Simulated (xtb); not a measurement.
## Property calculation, with input and output: Si2H6O

System: Si2H6O.
Method: GFN1-xTB, GBSA solvent ch2cl2 (xtb 6.7.1).

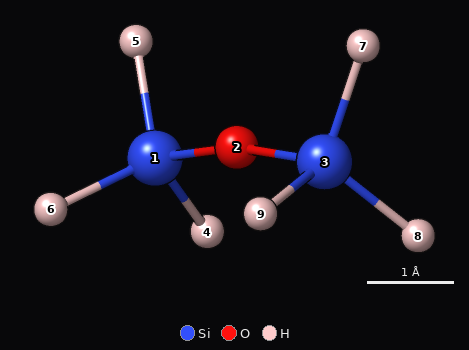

Fig. 1: The structure (ball-and-stick view, seen at a tilt; atoms are numbered from 1 in the order of the input). Bond lengths as drawn: H–Si 1.46 Å and O–Si 1.46 to 1.62 Å.

**Input (coord)**
```
$coord
     -1.243447348908      1.823532797932     -1.597043452718  si
      0.279008613670      0.041267839110     -0.157984883471  o
      1.469929135219     -2.038164111715      1.738640631236  si
     -3.211436480985      0.372387540393     -2.883134361354  h
      0.504205386216      3.018298912144     -3.365623014946  h
     -2.319151268638      3.631505590955      0.193438035295  h
      4.153026537650     -2.152893164193      1.099684544251  h
      0.170566680009     -4.428648762105      1.261369511474  h
      1.041361926867     -1.147069426826      4.317718059138  h
$end
```

**File xcontrol**
```
$chrg 0
$spin 0
$end
```

Hardware: 1 thread of Intel Xeon @ 2.50GHz (Skylake/Cascade Lake), 16 GiB of memory available, shared host.

Launched with:
```bash
xtb coord -I xcontrol --gbsa ch2cl2 --vfukui --gfn 1 -P 1 > xtb.out
```

**The program's output**
```
* xtb version 6.7.1
   ID    Z sym.   atoms
    1   14 si     1, 3
    2    8 o      2
    3    1 h      4-9

           -------------------------------------------------
          |                Calculation Setup                |
           -------------------------------------------------

          program call               : xtb coord -I xcontrol --gbsa ch2cl2 --vfukui --gfn 1 -P 1
          coordinate file            : coord
          omp threads                :                     1

           -------------------------------------------------
          |                 G F N 1 - x T B                 |
           -------------------------------------------------

      * Hamiltonian:
        H0-scaling (s, p, d)           1.850000    2.250000    2.000000
        zeta-weighting                 0.000000
      * Dispersion:
        s8                             2.400000
        a1                             0.630000
        a2                             5.000000
        s9                             0.000000
      * Repulsion:
        kExp                           1.500000
        rExp                           1.000000
      * Coulomb:
        alpha                          2.000000
        third order                    atomic
        anisotropic                    false
      * Halogen bond correction:
        rad-scale                      1.300000
        damping                        0.440000

      * Solvation model:               GBSA
        Solvent                        ch2cl2
        Parameter file                 internal GFN1-xTB/GBSA
        Dielectric constant                7.0000E+00
        Reference state                gsolv [1 M gas/solution]
        Free energy shift                  3.5459E-03 Eh       2.2251E+00 kcal/mol
        Temperature                        2.9815E+02 K
        Density                            1.3300E+00 kg/L
        Solvent mass                       8.4930E+01 g/mol
        Interaction kernel             Still
        Born radius scaling (c1)           1.4929E+00
        Born radii integrator          GBOBC
        Born offset                        6.4057E-02 a0       1.2105E-01 AA
        H-bond correction              false
        Ion screening                  false
        Surface tension                    1.0000E-05 Eh       1.5569E+01 dyn/cm
        Grid points                               230 per atom

          ...................................................
          :                      SETUP                      :
          :.................................................:
          :  # basis functions                  36          :
          :  # atomic orbitals                  34          :
          :  # shells                           20          :
          :  # electrons                        20          :
          :  # halogen bonds                     0          :
          :  max. iterations                   250          :
          :  Hamiltonian                  GFN1-xTB          :
          :  restarted?                      false          :
          :  GBSA solvation                   true          :
          :  PC potential                    false          :
          :  electronic temp.          300.0000000     K    :
          :  accuracy                    1.0000000          :
          :  -> integral cutoff          0.2500000E+02      :
          :  -> integral neglect         0.1000000E-07      :
          :  -> SCF convergence          0.1000000E-05 Eh   :
          :  -> wf. convergence          0.2000000E-04 e    :
          :  Broyden damping             0.4000000          :
          :  net charge                          0          :
          :  unpaired electrons                  0          :
          ...................................................

 iter      E             dE          RMSdq      gap      omega  full diag
   1    -11.8902092 -0.118902E+02  0.605E+00    7.72       0.0  T
   2    -11.9179035 -0.276942E-01  0.334E+00    7.10       1.0  T
   3    -11.9182329 -0.329451E-03  0.657E-01    6.67       1.0  T
   4    -11.9198114 -0.157852E-02  0.233E-01    6.91       1.0  T
   5    -11.9201369 -0.325452E-03  0.359E-02    6.86       1.0  T
   6    -11.9201410 -0.412883E-05  0.169E-02    6.86       2.0  T
   7    -11.9201425 -0.153223E-05  0.234E-03    6.86      14.2  T
   8    -11.9201426 -0.435113E-07  0.263E-04    6.86     126.8  T
   9    -11.9201426 -0.189786E-10  0.496E-05    6.86     671.7  T
  10    -11.9201426  0.110703E-10  0.548E-05    6.86     608.3  T

   *** convergence criteria satisfied after 10 iterations ***

         #    Occupation            Energy/Eh            Energy/eV
      -------------------------------------------------------------
         1        2.0000           -0.7988570             -21.7380
       ...           ...                  ...                  ...
         4        2.0000           -0.5963138             -16.2265
         5        2.0000           -0.5859064             -15.9433
         6        2.0000           -0.5367271             -14.6051
         7        2.0000           -0.4668271             -12.7030
         8        2.0000           -0.4663626             -12.6904
         9        2.0000           -0.4491418             -12.2218
        10        2.0000           -0.4482526             -12.1976 (HOMO)
        11                         -0.1961591              -5.3378 (LUMO)
        12                         -0.1684761              -4.5845
        13                         -0.1668282              -4.5396
        14                         -0.1655506              -4.5049
        15                         -0.1458515              -3.9688
       ...                                ...                  ...
        34                          1.9680385              53.5531
      -------------------------------------------------------------
                  HL-Gap            0.2520935 Eh            6.8598 eV
             Fermi-level           -0.3222059 Eh           -8.7677 eV

 SCC (total)                   0 d,  0 h,  0 min,  0.012 sec
 SCC setup                      ...        0 min,  0.000 sec (  2.799%)
 Dispersion                     ...        0 min,  0.000 sec (  0.294%)
 classical contributions        ...        0 min,  0.000 sec (  0.194%)
 integral evaluation            ...        0 min,  0.003 sec ( 26.767%)
 iterations                     ...        0 min,  0.003 sec ( 28.905%)
 molecular gradient             ...        0 min,  0.005 sec ( 39.410%)
 printout                       ...        0 min,  0.000 sec (  1.479%)

         :::::::::::::::::::::::::::::::::::::::::::::::::::::
         ::                     SUMMARY                     ::
         :::::::::::::::::::::::::::::::::::::::::::::::::::::
         :: total energy             -11.791960454073 Eh    ::
         :: total w/o Gsasa/hb       -11.790133367006 Eh    ::
         :: gradient norm              0.259637528279 Eh/a0 ::
         :: HOMO-LUMO gap              6.859813373422 eV    ::
         ::.................................................::
         :: SCC energy               -11.920142579909 Eh    ::
         :: -> electrostatic           0.023870252289 Eh    ::
         :: -> Gsolv                  -0.002975912457 Eh    ::
         ::    -> Gelec               -0.001148825389 Eh    ::
         ::    -> Gsasa               -0.005372963697 Eh    ::
         ::    -> Ghb                  0.000000000000 Eh    ::
         ::    -> Gshift               0.003545876630 Eh    ::
         :: repulsion energy           0.130675516910 Eh    ::
         :: dispersion energy         -0.002493391074 Eh    ::
         :: halogen bond corr.         0.000000000000 Eh    ::
         :: add. restraining           0.000000000000 Eh    ::
         :: total charge              -0.000000000000 e     ::
         :::::::::::::::::::::::::::::::::::::::::::::::::::::

Fukui index Calculation

Run single point for reduced species

 iter      E             dE          RMSdq      gap      omega  full diag
   1    -12.0519648 -0.120520E+02  0.218E+00    0.75       0.0  T
   2    -12.0103065  0.416583E-01  0.255E+00    0.65       1.0  T
   3    -12.0721894 -0.618829E-01  0.131E+00    0.63       1.0  T
   4    -12.0776762 -0.548672E-02  0.848E-01    0.57       1.0  T
   5    -12.0787186 -0.104242E-02  0.270E-01    0.60       1.0  T
   6    -12.0787233 -0.467678E-05  0.172E-01    0.59       1.0  T
   7    -12.0788411 -0.117842E-03  0.721E-02    0.57       1.0  T
   8    -12.0788681 -0.270292E-04  0.126E-02    0.57       2.6  T
   9    -12.0788694 -0.128500E-05  0.424E-03    0.57       7.9  T
  10    -12.0788695 -0.948797E-07  0.329E-04    0.57     101.3  T
  11    -12.0788695 -0.301167E-09  0.197E-04    0.57     169.0  T
  12    -12.0788695 -0.187315E-09  0.877E-06    0.57    3800.9  T
     SCC iter.                  ...        0 min,  0.004 sec
     gradient                   ...        0 min,  0.005 sec

Run single point for oxidized species

 iter      E             dE          RMSdq      gap      omega  full diag
   1    -11.4288793 -0.114289E+02  0.132E+00    6.86       0.0  T
   2    -11.4103596  0.185197E-01  0.152E+00    6.99       1.0  T
   3    -11.4396737 -0.293140E-01  0.949E-01    6.79       1.0  T
   4    -11.4446123 -0.493862E-02  0.575E-01    6.95       1.0  T
   5    -11.4452823 -0.670023E-03  0.316E-01    6.95       1.0  T
   6    -11.4455913 -0.308938E-03  0.168E-01    6.91       1.0  T
   7    -11.4460624 -0.471109E-03  0.162E-02    6.93       2.1  T
   8    -11.4460644 -0.203433E-05  0.793E-03    6.93       4.2  T
   9    -11.4460650 -0.588927E-06  0.284E-03    6.93      11.7  T
  10    -11.4460651 -0.589290E-07  0.363E-04    6.93      92.0  T
  11    -11.4460650  0.607400E-08  0.629E-04    6.93      53.0  T
  12    -11.4460651 -0.572174E-08  0.268E-04    6.93     124.4  T
  13    -11.4460651 -0.117264E-08  0.868E-05    6.93     383.9  T
  14    -11.4460651 -0.128949E-09  0.153E-05    6.93    2177.2  T
     SCC iter.                  ...        0 min,  0.004 sec
     gradient                   ...        0 min,  0.005 sec

Fukui functions:
     #        f(+)     f(-)     f(0)
     1si      0.230    0.162    0.196
     2o       0.005    0.027    0.016
     3si      0.513    0.126    0.319
     4h       0.036    0.132    0.084
     5h       0.036    0.143    0.090
     6h       0.036    0.131    0.083
     7h       0.049    0.100    0.074
     8h       0.048    0.090    0.069
     9h       0.048    0.089    0.069
           -------------------------------------------------
          |                Property Printout                |
           -------------------------------------------------

    * Orbital Energies and Occupations

         #    Occupation            Energy/Eh            Energy/eV
      -------------------------------------------------------------
         1        2.0000           -0.7988570             -21.7380
         2        2.0000           -0.6689028             -18.2018
         3        2.0000           -0.5989473             -16.2982
         4        2.0000           -0.5963138             -16.2265
         5        2.0000           -0.5859064             -15.9433
         6        2.0000           -0.5367271             -14.6051
         7        2.0000           -0.4668271             -12.7030
         8        2.0000           -0.4663626             -12.6904
         9        2.0000           -0.4491418             -12.2218
        10        2.0000           -0.4482526             -12.1976 (HOMO)
        11                         -0.1961591              -5.3378 (LUMO)
        12                         -0.1684761              -4.5845
        13                         -0.1668282              -4.5396
        14                         -0.1655506              -4.5049
        15                         -0.1458515              -3.9688
        16                         -0.1418812              -3.8608
        17                         -0.0594799              -1.6185
        18                         -0.0593160              -1.6141
        19                         -0.0508162              -1.3828
        20                         -0.0501413              -1.3644
        21                         -0.0385758              -1.0497
       ...                                ...                  ...
        34                          1.9680385              53.5531
      -------------------------------------------------------------
                  HL-Gap            0.2520935 Eh            6.8598 eV
             Fermi-level           -0.3222059 Eh           -8.7677 eV

  Mulliken/CM5 charges         n(s)   n(p)   n(d)
     1si    0.36115  0.10989   1.153  1.747  0.739
     2o    -0.33911 -0.37200   1.620  4.719  0.000
     3si    0.40199  0.14998   1.216  1.708  0.673
     4h    -0.08055  0.00932   1.081  0.000  0.000
     5h    -0.08037  0.01031   1.080  0.000  0.000
     6h    -0.08052  0.00935   1.081  0.000  0.000
     7h    -0.06137  0.02752   1.061  0.000  0.000
     8h    -0.06063  0.02779   1.061  0.000  0.000
     9h    -0.06060  0.02784   1.061  0.000  0.000

Wiberg/Mayer (AO) data.
largest (>0.10) Wiberg bond orders for each atom

 ---------------------------------------------------------------------------
     #   Z sym  total        # sym  WBO       # sym  WBO       # sym  WBO
 ---------------------------------------------------------------------------
     1  14 si   4.306 --     2 o    1.380     6 h    0.943     4 h    0.943
                             5 h    0.943
     2   8 o    2.616 --     1 si   1.380     3 si   1.202
     3  14 si   4.126 --     2 o    1.202     9 h    0.941     8 h    0.941
                             7 h    0.941
     4   1 h    0.988 --     1 si   0.943
     5   1 h    0.989 --     1 si   0.943
     6   1 h    0.988 --     1 si   0.943
     7   1 h    0.992 --     3 si   0.941
     8   1 h    0.991 --     3 si   0.941
     9   1 h    0.991 --     3 si   0.941
 ---------------------------------------------------------------------------

Topologies differ in total number of bonds
Writing topology from bond orders to xtbtopo.mol

 dipole moment from electron density (au)
     X       Y       Z
   0.1597  -0.3225   0.3026  total (Debye):    1.195

           -------------------------------------------------
          | TOTAL ENERGY              -11.791960454073 Eh   |
          | GRADIENT NORM               0.259637528279 Eh/α |
          | HOMO-LUMO GAP               6.859813373422 eV   |
           -------------------------------------------------

------------------------------------------------------------------------
------------------------------------------------------------------------
 total:
 *  cpu-time:     0 d,  0 h,  0 min,  0.042 sec
 * ratio c/w:     0.998 speedup
 SCF:
 *  cpu-time:     0 d,  0 h,  0 min,  0.012 sec
 * ratio c/w:     0.995 speedup
```

**Standard error**
```
normal termination of xtb
```

**Summary**

| quantity | value |
| --- | --- |
| outcome | converged |
| electrons treated | 20 |
| total energy | −11.791960 hartree |
| dispersion energy | −0.002493 hartree |
| solvation energy | −0.002976 hartree |
| basis functions | 36 |
| HOMO | −12.20 eV |
| LUMO | −5.34 eV |
| dipole moment | 1.20 D |
| peak memory | 0.072 GiB |
